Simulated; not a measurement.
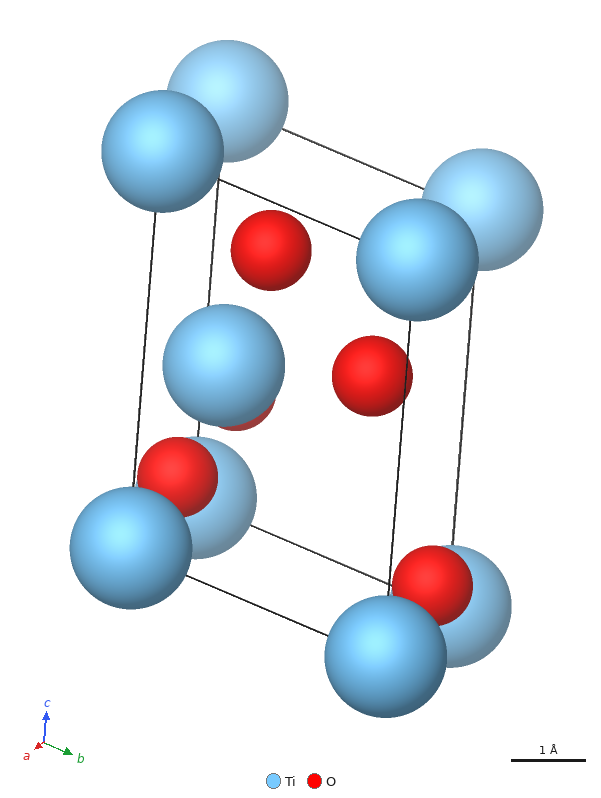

View slightly off an axis, drawn as a spheres-only model. The edges of the cell (the run's own, in a reduced setting) are marked.

```yaml
crystal:
  lattice:
    - [-3.75449, -0.01013, -0.00957]
    - [0.01013, 3.78414, -0.03002]
    - [1.86014, -1.84924, -4.76786]
  atoms:
    - { symbol: Ti, position: [0.03817, 0.01701, 0.01639] }
    - { symbol: Ti, position: [0.76159, 0.25057, 0.50583] }
    - { symbol: O, position: [0.81627, 0.82993, 0.64418] }
    - { symbol: O, position: [0.56724, 0.06457, 0.14808] }
    - { symbol: O, position: [0.92329, 0.43256, 0.86598] }
    - { symbol: O, position: [0.19993, 0.17541, 0.35075] }
```

Level of theory and settings: unnamed code, DFT, PAW plane waves, PBE, plane-wave cutoff 420 eV, k-points about 0.36 Å⁻¹ apart, Fermi-Dirac smearing of 0.1 eV, collinear spins. The pressure of the cell is 47 GPa.

How charged are the atoms, by the Bader scheme?

Answer. Ti +2.25 e; O -1.16 to -1.09 e.

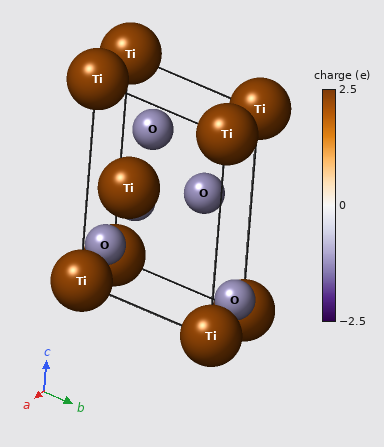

The atoms coloured by those charges.

Shown is a known structure type with the cell strained and the atoms shaken on purpose, as it stood before any relaxation. An electronic-structure calculation with the program was run on it.

At this level of theory the cell isn't at rest (compressed, at 47 GPa and forces up to 13.6 eV/Å), so its distances can differ from those at equilibrium, the more so the softer the solid.

Time and hardware: the run behind this (6 atoms in its input) took 3 min of wall time on one thread (processor not recorded). The program was a development build.
